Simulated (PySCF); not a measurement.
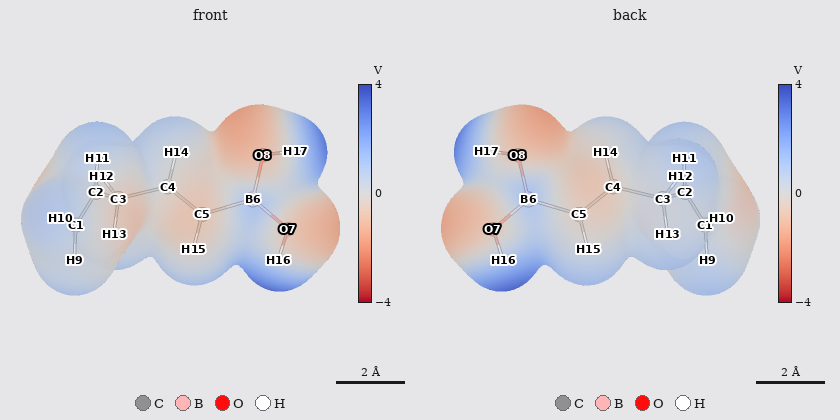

Figure. C₅H₉BO₂ (SMILES C=CC/C=C/B(O)O). The molecular electrostatic potential painted on the density surface at 0.004 e/bohr³, seen from the front and from behind; red is negative and blue positive.

Geometry: PBE0-D3(BJ)/def2-SVP.

The calculation used PySCF, PBE0/pcSseg-1, SCF density, gas phase, non-relativistic.

```yaml
atoms:
  - { symbol: C, position_ang: [-3.0310, 0.1673, 1.0777] }
  - { symbol: C, position_ang: [-2.3286, 0.0882, -0.0521] }
  - { symbol: C, position_ang: [-1.2063, -0.8779, -0.2989] }
  - { symbol: C, position_ang: [0.0906, -0.1880, -0.5972] }
  - { symbol: C, position_ang: [1.2357, -0.3393, 0.0845] }
  - { symbol: B, position_ang: [2.5393, 0.4390, -0.2794] }
  - { symbol: O, position_ang: [3.6515, 0.4364, 0.5193] }
  - { symbol: O, position_ang: [2.5858, 1.1667, -1.4293] }
  - { symbol: H, position_ang: [-2.8243, -0.4986, 1.9221] }
  - { symbol: H, position_ang: [-3.8376, 0.8945, 1.2014] }
  - { symbol: H, position_ang: [-2.5613, 0.7768, -0.8747] }
  - { symbol: H, position_ang: [-1.4707, -1.5056, -1.1723] }
  - { symbol: H, position_ang: [-1.0911, -1.5559, 0.5618] }
  - { symbol: H, position_ang: [0.0842, 0.5044, -1.4502] }
  - { symbol: H, position_ang: [1.2239, -1.0277, 0.9424] }
  - { symbol: H, position_ang: [3.5351, -0.0860, 1.3173] }
  - { symbol: H, position_ang: [3.4306, 1.6204, -1.5194] }
```

Question: Where is the surface potential most negative and most positive?

Answer: The most negative region (about −1.6 V) lies over O8, the most positive (about +3.1 V) over H16. O8 is a likely acceptor of a hydrogen bond.

Question: How polar is the molecule by this calculation?

Answer: Its dipole moment is 1.16 D.

Timing: the PBE0/pcSseg-1 NMR shielding run behind this (17 atoms in its input) took 31 s on one thread of Arm Neoverse V2, with a peak memory of 1 GiB. The host was shared with other jobs.
